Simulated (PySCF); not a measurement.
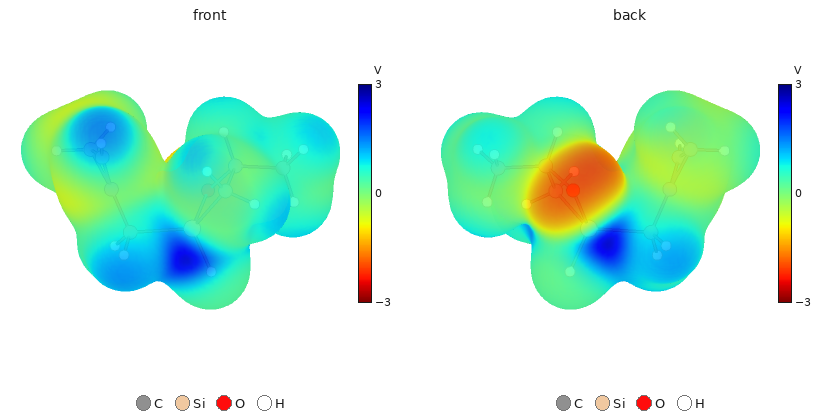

*C7H12OSi. The electrostatic potential painted on the density surface at 0.004 e/bohr³, seen from the front and from behind; red is negative and blue positive.*

Geometry: GFN2-xTB.

Level of theory: PySCF 2.14.0, PBE0/pcSseg-1, SCF density, gas phase, non-relativistic.

```
atom    x (Å)    y (Å)    z (Å)
   C  -3.0868  -0.3196   0.4248
   C  -1.5984  -0.0455   0.4495
   C  -1.1347   1.0030  -0.5696
  Si  -0.2471  -0.4745  -1.3790
   C   1.6595  -0.4453  -1.4743
   C   2.2390   0.0867  -0.2436
   C   2.5975   1.0698   0.5296
   C   2.7712  -0.3085   1.1028
   O  -0.8691  -1.1952  -0.0287
   H  -3.3212  -1.1804   1.0460
   H  -3.6290   0.5469   0.7953
   H  -3.3994  -0.5310  -0.5951
   H  -1.2633   0.1562   1.4705
   H  -0.5076   1.7734  -0.1331
   H  -1.9511   1.4715  -1.1081
   H  -0.8331  -0.9979  -2.6146
   H   2.0183  -1.4590  -1.6479
   H   1.9552   0.1672  -2.3259
   H   2.7362   2.1049   0.7201
   H   2.0902  -0.6643   1.8697
   H   3.7650  -0.7414   1.1795
```

Which sites attract a positive test charge, and which a negative one?

Answer. A positive charge is drawn to the negative regions and a negative charge to the positive ones. The most negative region (about −2.0 V) lies over O9, the most positive (about +2.3 V) over Si4. O9 is a likely acceptor of a hydrogen bond.

What dipole moment does the calculation give?

Answer. Its dipole moment is 1.92 D.

Cost: the PBE0/pcSseg-1 NMR shielding run behind this (21 atoms in its input) took 90 s (wall time) on one thread of Arm Neoverse N1, with a peak memory of 0.99 GiB. The host was shared with other jobs.
